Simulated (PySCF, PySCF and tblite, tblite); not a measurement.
**C3H10Si: conformers and averaged spectra**

Which conformers does C3H10Si (`CC[SiH2]C`) populate, and what do their averaged NMR parameters look like?

Computed with tblite 0.8.0 (tight binding) and PySCF 2.14.0 (DFT, with response routines of our own); each step states its level. Atoms count from 0 throughout.

## 1. The molecule as given

14 atoms, charge 0, multiplicity 1; geometry from: MMFF94s geometry.

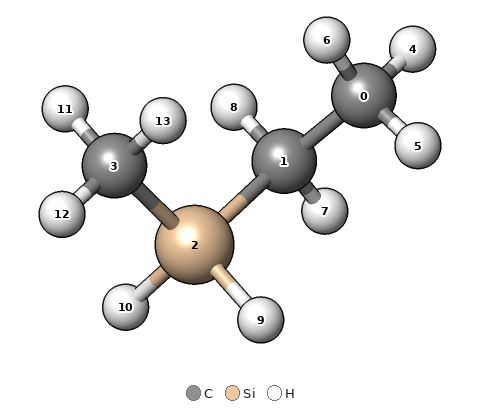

The starting geometry (carbon grey, silicon light orange, hydrogen white), atoms numbered.

## 2. GFN2-xTB relaxation, conformer 1

The job: settings as JSON, then the geometry in Å.

```
{"job": {"xc": "GFN2-xTB", "basis": "xTB", "kind": "relax"}, "charge": 0, "multiplicity": 1}
C     -1.689100     0.399500     0.673800
C     -0.912700    -0.787600     0.146500
Si     0.660900    -0.385900    -0.794400
C      1.878800     0.530900     0.241200
H     -2.593700     0.058800     1.212500
H     -2.025300     1.053900    -0.146900
H     -1.103100     1.006500     1.368100
H     -1.554500    -1.383500    -0.487300
H     -0.634600    -1.435300     1.005700
H      0.295000     0.441700    -1.976500
H      1.257000    -1.645200    -1.293800
H      2.155300    -0.069300     1.130000
H      2.787900     0.739100    -0.303300
H      1.477500     1.475900     0.598700
```

Command:

```sh
$ OMP_NUM_THREADS=1 python ens_run.py task.json out
```

The driver reads the study from task.json and runs its stages one after another.

What it wrote:

```text
step      E/eV     max force
  0    -360.10863    1.561
  1    -360.16861    0.484
  2    -360.17422    0.151
  3    -360.17775    0.194
  4    -360.18104    0.183
  5    -360.18372    0.177
  6    -360.18493    0.096
  7    -360.18548    0.067
  8    -360.18593    0.078
  9    -360.18651    0.066
 10    -360.18698    0.053
 11    -360.18720    0.028
 12    -360.18720    0.028
 13    -360.18727    0.023
 14    -360.18746    0.030
 15    -360.18753    0.029
 16    -360.18769    0.027
 17    -360.18779    0.027
 18    -360.18790    0.029
 19    -360.18802    0.030
 20    -360.18813    0.028
 21    -360.18821    0.025
 22    -360.18829    0.026
 23    -360.18837    0.031
 24    -360.18846    0.025
 25    -360.18853    0.021
 26    -360.18856    0.016
 27    -360.18859    0.019
 28    -360.18861    0.015
 29    -360.18862    0.009
 30    -360.18863    0.008
 31    -360.18864    0.010
 32    -360.18865    0.013
 33    -360.18867    0.012
 34    -360.18868    0.010
 35    -360.18869    0.009
 36    -360.18870    0.009
 37    -360.18871    0.010
 38    -360.18872    0.012
 39    -360.18873    0.012
 40    -360.18874    0.009
 41    -360.18875    0.006
 42    -360.18875    0.007
 43    -360.18876    0.009
 44    -360.18877    0.008
 45    -360.18878    0.008
 46    -360.18878    0.007
 47    -360.18879    0.006
 48    -360.18879    0.006
 49    -360.18880    0.004
 50    -360.18880    0.004
```

The energy fell by 0.080 eV, and the atoms moved 0.04 Å (root mean square).

GFN2-xTB relaxation, conformer 2:

The job: settings as JSON, then the geometry in Å.

```
{"job": {"xc": "GFN2-xTB", "basis": "xTB", "kind": "relax"}, "charge": 0, "multiplicity": 1}
C      2.176800    -0.008400     0.113100
C      0.762200     0.568000     0.285000
Si    -0.625800    -0.654800     0.031800
C     -2.283300     0.163000     0.266900
H      2.313900    -0.393400    -0.893200
H      2.356800    -0.823100     0.815300
H      2.917800     0.776900     0.285300
H      0.643100     1.407400    -0.393800
H      0.688200     0.972200     1.308100
H     -0.492100    -1.784200     0.982800
H     -0.554100    -1.201500    -1.350700
H     -3.100600    -0.561500     0.120300
H     -2.383200     0.555700     1.300000
H     -2.420500     0.983400    -0.427700
```

What it wrote:

```text
step      E/eV     max force
  0    -360.14104    1.319
  1    -360.18483    0.448
  2    -360.18971    0.133
  3    -360.19238    0.135
  4    -360.19493    0.139
  5    -360.19616    0.103
  6    -360.19672    0.059
  7    -360.19703    0.049
  8    -360.19733    0.064
  9    -360.19762    0.066
 10    -360.19786    0.047
 11    -360.19805    0.035
 12    -360.19805    0.035
 13    -360.19812    0.021
 14    -360.19823    0.016
 15    -360.19825    0.015
 16    -360.19831    0.016
 17    -360.19836    0.019
 18    -360.19843    0.021
 19    -360.19848    0.023
 20    -360.19852    0.023
 21    -360.19855    0.021
 22    -360.19859    0.017
 23    -360.19862    0.014
 24    -360.19864    0.010
 25    -360.19866    0.011
 26    -360.19867    0.012
 27    -360.19868    0.010
 28    -360.19869    0.007
 29    -360.19869    0.005
 30    -360.19869    0.005
 31    -360.19870    0.006
 32    -360.19870    0.006
 33    -360.19871    0.005
 34    -360.19871    0.005
 35    -360.19871    0.006
 36    -360.19872    0.008
 37    -360.19873    0.009
 38    -360.19873    0.006
 39    -360.19874    0.005
 40    -360.19874    0.005
 41    -360.19874    0.005
 42    -360.19875    0.006
 43    -360.19875    0.005
 44    -360.19875    0.003
```

Relaxing gained 0.058 eV and moved the atoms by 0.03 Å on average (rms).

## 3. DFT optimisation, start 1: PBE0-D3(BJ)/def2-SVP

The job: settings as JSON, then the geometry in Å.

```
{"job": {"kind": "geom", "xc": "PBE0", "basis": "def2-SVP", "d3": "d3bj", "grid": 1, "maxiter": 40}, "charge": 0, "multiplicity": 1}
C     -1.677808     0.398775     0.669743
C     -0.923104    -0.824501     0.159783
Si     0.643172    -0.390060    -0.836160
C      1.878038     0.541270     0.265743
H     -2.576832     0.105134     1.210308
H     -1.975146     1.038563    -0.158391
H     -1.055518     0.983124     1.343868
H     -1.594033    -1.417583    -0.463915
H     -0.659491    -1.456797     1.009978
H      0.273886     0.451316    -1.983275
H      1.254323    -1.634735    -1.322571
H      2.144363    -0.040331     1.144238
H      2.794961     0.756596    -0.274529
H      1.472511     1.488756     0.609483
```

What it wrote:

```text
step      E/eV     max force
  0    -11140.19680   1.1411
  1    -11140.25464   0.1869
  2    -11140.25616   0.0636
  3    -11140.25740   0.0298
  4    -11140.25760   0.0110
```

Run time: 17 s. Hardware: 1 thread of Arm Neoverse V2, shared host; peak memory 0.43 GiB.

Relaxing gained 0.061 eV and moved the atoms by 0.04 Å on average (rms).

## 4. DFT optimisation, start 2: PBE0-D3(BJ)/def2-SVP

The job: settings as JSON, then the geometry in Å.

```
{"job": {"kind": "geom", "xc": "PBE0", "basis": "def2-SVP", "d3": "d3bj", "grid": 1, "maxiter": 40}, "charge": 0, "multiplicity": 1}
C      2.166365    -0.004770     0.114190
C      0.774958     0.588142     0.300958
Si    -0.615023    -0.683379     0.020621
C     -2.297105     0.157358     0.275952
H      2.283665    -0.395471    -0.894000
H      2.330640    -0.822358     0.812281
H      2.938272     0.745457     0.280801
H      0.654962     1.428407    -0.386157
H      0.701287     1.003954     1.308089
H     -0.465121    -1.792527     0.973637
H     -0.527780    -1.213097    -1.347859
H     -3.107720    -0.547489     0.120962
H     -2.396465     0.554956     1.281862
H     -2.441613     0.980343    -0.418015
```

What it wrote:

```text
step      E/eV     max force
  0    -11140.18975   1.3441
  1    -11140.25184   0.2275
  2    -11140.25559   0.0548
  3    -11140.25588   0.0099
```

Wall time 13 s (1 thread of Arm Neoverse V2, shared host); peak memory 0.44 GiB.

Relaxing gained 0.066 eV and moved the atoms by 0.02 Å on average (rms).

## 5. Shieldings, conformer 1: PBE0/pcSseg-1

The job: settings as JSON, then the geometry in Å.

```
{"job": {"xc": "PBE0", "basis": "pcSseg-1", "kind": "nmr", "pop": true}, "charge": 0, "multiplicity": 1}
C     -1.682569     0.402579     0.684797
C     -0.929093    -0.813025     0.151685
Si     0.646118    -0.401261    -0.805630
C      1.875979     0.545609     0.258333
H     -2.598832     0.112724     1.223224
H     -1.983058     1.081504    -0.129670
H     -1.067405     0.989286     1.385802
H     -1.578821    -1.408350    -0.513395
H     -0.652493    -1.490048     0.979716
H      0.292888     0.421840    -2.009286
H      1.274757    -1.670923    -1.294676
H      2.160073    -0.042474     1.144980
H      2.793193     0.772732    -0.305989
H      1.448586     1.499334     0.604410
```

What it wrote:

```text
coarse grid: 11088 points
cycle   1  E = -409.4697035371  dE = -6.863e-02  |g| = 4.133e-01  |ddm| = 3.026e+00
cycle   2  E = -409.4541157449  dE =  1.559e-02  |g| = 4.792e-01  |ddm| = 7.162e-01
cycle   3  E = -409.5145659726  dE = -6.045e-02  |g| = 2.486e-02  |ddm| = 4.064e-01
cycle   4  E = -409.5147156112  dE = -1.496e-04  |g| = 9.309e-03  |ddm| = 3.543e-02
cycle   5  E = -409.5147341668  dE = -1.856e-05  |g| = 3.846e-03  |ddm| = 1.089e-02
cycle   6  E = -409.5147380503  dE = -3.884e-06  |g| = 4.055e-04  |ddm| = 3.573e-03
final grid: 99272 points
cycle   7  E = -409.5379534930  dE = -1.614e-05  |g| = 6.964e-03  |ddm| = 1.619e-02
cycle   8  E = -409.5379476561  dE =  5.837e-06  |g| = 8.435e-03  |ddm| = 1.210e-02
cycle   9  E = -409.5379660905  dE = -1.843e-05  |g| = 2.469e-04  |ddm| = 6.673e-03
cycle  10  E = -409.5379661007  dE = -1.015e-08  |g| = 9.693e-05  |ddm| = 2.848e-04
cycle  11  E = -409.5379661028  dE = -2.140e-09  |g| = 3.076e-05  |ddm| = 9.846e-05
cycle  12  E = -409.5379661031  dE = -2.383e-10  |g| = 3.905e-06  |ddm| = 3.216e-05
converged SCF energy = -409.5379661031

GIAO shielding tensors (ppm)
atom      isotropic    diamagn.    paramagn.     s11        s22        s33       span
  0 C      174.109     246.873     -72.765    165.820    170.567    185.939     20.119
  1 C      178.665     252.418     -73.753    171.760    181.362    182.871     11.111
  2 Si     386.450     880.582    -494.132    349.762    381.228    428.361     78.599
  3 C      193.106     253.906     -60.801    186.798    192.669    199.850     13.052
  4 H       29.915      28.323       1.592     24.839     27.365     37.542     12.703
  5 H       30.414      30.001       0.413     26.191     28.361     36.692     10.501
  6 H       30.350      30.939      -0.589     25.403     29.854     35.792     10.389
  7 H       30.616      30.544       0.072     25.623     28.657     37.568     11.945
  8 H       30.727      31.472      -0.746     26.487     28.749     36.944     10.457
  9 H       27.266      29.589      -2.323     23.961     25.670     32.167      8.206
 10 H       27.146      29.269      -2.123     23.641     25.390     32.408      8.766
 11 H       31.312      30.624       0.688     26.933     28.658     38.345     11.412
 12 H       31.106      28.888       2.217     26.562     27.729     39.027     12.465
 13 H       30.951      31.483      -0.532     26.129     29.564     37.162     11.033
```

Run time: 9.4 s. Hardware: 1 thread of Arm Neoverse V2, shared host; peak memory 0.62 GiB.

Key values: HOMO -8.29 eV, LUMO 1.16 eV; dipole 0.75 D.

## 6. Single-point energy, conformer 1: PBE0/def2-TZVP

The job, as its differences from that of step 5:

```diff
@@ -1,2 +1,2 @@
-{"job": {"xc": "PBE0", "basis": "pcSseg-1", "kind": "nmr", "pop": true}, "charge": 0, "multiplicity": 1}
+{"job": {"xc": "PBE0", "basis": "def2-TZVP", "kind": "sp"}, "charge": 0, "multiplicity": 1}
 C     -1.682569     0.402579     0.684797
```

What it wrote:

```text
coarse grid: 11088 points
cycle   1  E = -409.5782615728  dE = -8.098e-02  |g| = 4.354e-01  |ddm| = 2.420e+00
cycle   2  E = -409.5597620258  dE =  1.850e-02  |g| = 5.068e-01  |ddm| = 6.508e-01
cycle   3  E = -409.6262524934  dE = -6.649e-02  |g| = 3.065e-02  |ddm| = 3.636e-01
cycle   4  E = -409.6264695168  dE = -2.170e-04  |g| = 1.250e-02  |ddm| = 3.238e-02
cycle   5  E = -409.6265059623  dE = -3.645e-05  |g| = 4.349e-03  |ddm| = 1.053e-02
cycle   6  E = -409.6265107484  dE = -4.786e-06  |g| = 6.353e-04  |ddm| = 3.190e-03
final grid: 99272 points
cycle   7  E = -409.6176200643  dE = -3.676e-05  |g| = 7.194e-03  |ddm| = 3.337e-02
cycle   8  E = -409.6176139288  dE =  6.135e-06  |g| = 8.655e-03  |ddm| = 1.005e-02
cycle   9  E = -409.6176327875  dE = -1.886e-05  |g| = 2.871e-04  |ddm| = 5.590e-03
cycle  10  E = -409.6176328057  dE = -1.813e-08  |g| = 1.298e-04  |ddm| = 3.065e-04
cycle  11  E = -409.6176328096  dE = -3.899e-09  |g| = 4.223e-05  |ddm| = 1.081e-04
cycle  12  E = -409.6176328100  dE = -4.563e-10  |g| = 6.201e-06  |ddm| = 3.181e-05
converged SCF energy = -409.6176328100
```

Run time: 7.1 s. Hardware: 1 thread of Arm Neoverse V2, shared host; peak memory 0.79 GiB.

In short: HOMO -8.22 eV, LUMO 0.93 eV; dipole 0.81 D.

## 7. Shieldings, conformer 2: PBE0/pcSseg-1

The job: settings as JSON, then the geometry in Å.

```
{"job": {"xc": "PBE0", "basis": "pcSseg-1", "kind": "nmr", "pop": false}, "charge": 0, "multiplicity": 1}
C      2.177714    -0.006898     0.114557
C      0.781527     0.581889     0.297288
Si    -0.624827    -0.648870     0.028551
C     -2.305127     0.158843     0.277678
H      2.317450    -0.407366    -0.902183
H      2.362144    -0.835326     0.816955
H      2.965176     0.745003     0.281333
H      0.625102     1.427725    -0.395432
H      0.669686     1.003319     1.312024
H     -0.466858    -1.795256     0.982819
H     -0.533295    -1.209027    -1.359811
H     -3.119658    -0.563715     0.116459
H     -2.401964     0.556279     1.300003
H     -2.447748     0.992926    -0.426919
```

What it wrote:

```text
coarse grid: 11088 points
cycle   1  E = -409.4702506206  dE = -6.965e-02  |g| = 4.108e-01  |ddm| = 3.028e+00
cycle   2  E = -409.4573465583  dE =  1.290e-02  |g| = 4.670e-01  |ddm| = 7.090e-01
cycle   3  E = -409.5146960362  dE = -5.735e-02  |g| = 2.171e-02  |ddm| = 3.949e-01
cycle   4  E = -409.5147935585  dE = -9.752e-05  |g| = 1.136e-02  |ddm| = 3.304e-02
cycle   5  E = -409.5148242093  dE = -3.065e-05  |g| = 3.325e-03  |ddm| = 1.189e-02
cycle   6  E = -409.5148270187  dE = -2.809e-06  |g| = 3.411e-04  |ddm| = 3.040e-03
final grid: 99272 points
cycle   7  E = -409.5380833369  dE = -1.705e-05  |g| = 6.853e-03  |ddm| = 1.740e-02
cycle   8  E = -409.5380785542  dE =  4.783e-06  |g| = 8.107e-03  |ddm| = 1.187e-02
cycle   9  E = -409.5380955349  dE = -1.698e-05  |g| = 2.558e-04  |ddm| = 6.389e-03
cycle  10  E = -409.5380955441  dE = -9.184e-09  |g| = 1.242e-04  |ddm| = 3.013e-04
cycle  11  E = -409.5380955478  dE = -3.776e-09  |g| = 2.371e-05  |ddm| = 1.087e-04
cycle  12  E = -409.5380955480  dE = -1.249e-10  |g| = 5.292e-06  |ddm| = 2.543e-05
converged SCF energy = -409.5380955480

GIAO shielding tensors (ppm)
atom      isotropic    diamagn.    paramagn.     s11        s22        s33       span
  0 C      173.504     245.037     -71.533    166.697    166.851    186.963     20.266
  1 C      177.617     253.744     -76.127    169.537    174.096    189.219     19.682
  2 Si     383.209     881.179    -497.969    342.235    373.431    433.962     91.728
  3 C      190.918     253.643     -62.725    188.655    188.684    195.415      6.760
  4 H       30.335      29.344       0.991     25.891     28.575     36.540     10.650
  5 H       30.335      29.110       1.225     25.890     28.578     36.538     10.648
  6 H       29.913      27.796       2.117     24.823     27.397     37.519     12.696
  7 H       30.705      32.476      -1.772     25.735     29.893     36.486     10.752
  8 H       30.706      32.121      -1.416     25.732     29.901     36.485     10.753
  9 H       27.283      30.015      -2.732     23.925     26.152     31.771      7.847
 10 H       27.281      30.093      -2.812     23.922     26.148     31.774      7.852
 11 H       31.054      28.726       2.328     26.503     27.776     38.884     12.381
 12 H       31.141      30.349       0.793     26.705     28.877     37.843     11.138
 13 H       31.143      30.717       0.426     26.704     28.887     37.839     11.135
```

It took 8.4 s on 1 thread of Arm Neoverse V2, shared host; peak memory 0.63 GiB.

In short: HOMO -8.28 eV, LUMO 1.22 eV; dipole 0.79 D.

## 8. Single-point energy, conformer 2: PBE0/def2-TZVP

The job, as its differences from that of step 7:

```diff
@@ -1,2 +1,2 @@
-{"job": {"xc": "PBE0", "basis": "pcSseg-1", "kind": "nmr", "pop": false}, "charge": 0, "multiplicity": 1}
+{"job": {"xc": "PBE0", "basis": "def2-TZVP", "kind": "sp"}, "charge": 0, "multiplicity": 1}
 C      2.177714    -0.006898     0.114557
```

What it wrote:

```text
coarse grid: 11088 points
cycle   1  E = -409.5786748960  dE = -8.204e-02  |g| = 4.330e-01  |ddm| = 2.423e+00
cycle   2  E = -409.5634003180  dE =  1.527e-02  |g| = 4.933e-01  |ddm| = 6.445e-01
cycle   3  E = -409.6262966138  dE = -6.290e-02  |g| = 2.622e-02  |ddm| = 3.586e-01
cycle   4  E = -409.6264271792  dE = -1.306e-04  |g| = 1.438e-02  |ddm| = 2.950e-02
cycle   5  E = -409.6264769083  dE = -4.973e-05  |g| = 3.936e-03  |ddm| = 1.155e-02
cycle   6  E = -409.6264806759  dE = -3.768e-06  |g| = 4.378e-04  |ddm| = 2.756e-03
final grid: 99272 points
cycle   7  E = -409.6178696600  dE = -4.037e-05  |g| = 7.127e-03  |ddm| = 4.102e-02
cycle   8  E = -409.6178646407  dE =  5.019e-06  |g| = 8.357e-03  |ddm| = 1.013e-02
cycle   9  E = -409.6178821401  dE = -1.750e-05  |g| = 2.791e-04  |ddm| = 5.485e-03
cycle  10  E = -409.6178821533  dE = -1.325e-08  |g| = 1.711e-04  |ddm| = 3.263e-04
cycle  11  E = -409.6178821605  dE = -7.140e-09  |g| = 3.258e-05  |ddm| = 1.248e-04
cycle  12  E = -409.6178821607  dE = -2.641e-10  |g| = 5.166e-06  |ddm| = 2.702e-05
converged SCF energy = -409.6178821607
```

It took 6.3 s on 1 thread of Arm Neoverse V2, shared host; peak memory 0.77 GiB.

In short: HOMO -8.21 eV, LUMO 0.93 eV; dipole 0.86 D.

## 9. Averages: properties at PBE0/pcSseg-1

The job: settings as JSON, then the geometry in Å.

```
{"job": {"study": "conf", "smiles": "CC[SiH2]C", "search": {"seed": 438, "n_embed": 90, "ff_keep": 14, "window": 4.0, "nmax": 5, "temps": [200, 250, 298.15, 350, 400], "t_ref": 298.15, "order": 0.001, "geom": true}, "level": {"nmr": {"xc": "PBE0", "basis": "pcSseg-1"}, "sp": {"xc": "PBE0", "basis": "def2-TZVP"}}, "kind": "conf"}, "charge": 0, "multiplicity": 1}
C     -1.682569     0.402579     0.684797
C     -0.929093    -0.813025     0.151685
Si     0.646118    -0.401261    -0.805630
C      1.875979     0.545609     0.258333
H     -2.598832     0.112724     1.223224
H     -1.983058     1.081504    -0.129670
H     -1.067405     0.989286     1.385802
H     -1.578821    -1.408350    -0.513395
H     -0.652493    -1.490048     0.979716
H      0.292888     0.421840    -2.009286
H      1.274757    -1.670923    -1.294676
H      2.160073    -0.042474     1.144980
H      2.793193     0.772732    -0.305989
H      1.448586     1.499334     0.604410
```

What it wrote:

```text
conformer  sym    E(xTB)   E(DFT)   G(298.15 K)  weight  dipole/D
    1     C1      0.145    0.007    0.000   0.6657    0.809
    2     Cs      0.000    0.000    0.408   0.3343    0.856

mean shielding (ppm) by class
class atoms           200 K      250 K   298.15 K      350 K      400 K
  0 C  0            173.906    173.906    173.906    173.907    173.907
  1 C  1            178.314    178.314    178.314    178.315    178.315
  2 Si 2            385.365    385.366    385.367    385.368    385.369
  3 C  3            192.373    192.374    192.374    192.375    192.376
  4 H  4,5,6         30.216     30.216     30.216     30.216     30.216
  5 H  7,8           30.683     30.683     30.683     30.683     30.683
  6 H  9,10          27.232     27.232     27.232     27.232     27.231
  7 H  11,12,13       31.12      31.12      31.12      31.12      31.12
```

The search (ETKDG and KDG, MMFF94s, GFN2-xTB) embedded 90 structures, kept 2 distinct ones after the force field and 2 after xTB; 2 were carried on (window 4.0 kcal/mol at the search's own energies). Energies: PBE0/def2-TZVP with D3(BJ).

Conformer by conformer (298 K):

```csv
no.,group,mirror pair,ΔE xTB,ΔE DFT,ΔG,weight (%),μ (D),C0–C1–Si2–C3 (°),"A, B, C (GHz)"
1,C1,yes,0.14,0.01,0.00,66.6,0.81,60,"8.78, 3.40, 2.80"
2,Cs,no,0.00,0.00,0.41,33.4,0.86,180,"14.98, 2.67, 2.44"
```

Energies in kcal/mol. ΔG holds xTB vibrations and rotation, symmetry numbers and mirror pairs.

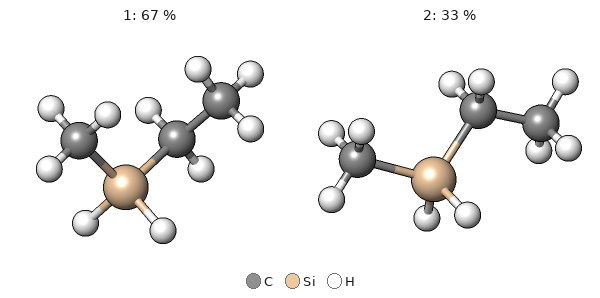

Conformers, most populated first.

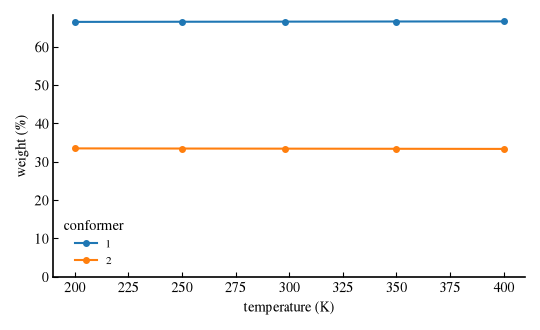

Weights against temperature.

Other ways of weighting, at the same temperature:

```csv
scheme,1,2,mean μ (D)
DFT free energy,67,33,0.82
"DFT energy, symmetry counted",66,34,0.82
DFT energy alone,50,50,0.83
"xTB energy, symmetry counted",61,39,0.83
xTB free energy,61,39,0.83
lowest conformer only,100,0,0.81
equal weights,50,50,0.83
```

Shifts against references run at the same level (¹H TMS 31.27, ²⁹Si TMS 352.0, ¹³C TMS 184.4 ppm of shielding), by class of atoms, at 298 K:

```csv
atoms,environment,no. 1,no. 2,average
C0,methyl carbon,10.3,10.9,10.5
C1,sp3 CH2 bonded to Si,5.7,6.8,6.1
C3,methyl carbon bonded to Si,-8.7,-6.5,-8.0
"H9, H10",hydrogen on a silicon bonded to 2 C,4.06,3.98,4.04
"H4, H5, H6",hydrogen on a methyl carbon,1.04,1.07,1.05
"H7, H8",hydrogen on an sp3 CH2 bonded to Si,0.60,0.56,0.58
"H11, H12, H13",hydrogen on a methyl carbon bonded to Si,0.14,0.15,0.15
Si2,"silicon bonded to 2 C, 2 H",-34.5,-31.2,-33.4
```

Effective distances for nuclear Overhauser effects, ⟨r⁻⁶⟩^(−1/6) over all pairs of two classes (Å): H4···H7 2.65; H7···H9 3.14; H9···H11 3.19; H4···H9 3.60; H7···H11 3.67; H4···H11 3.77.

(Part 1 of 3 ends here.)
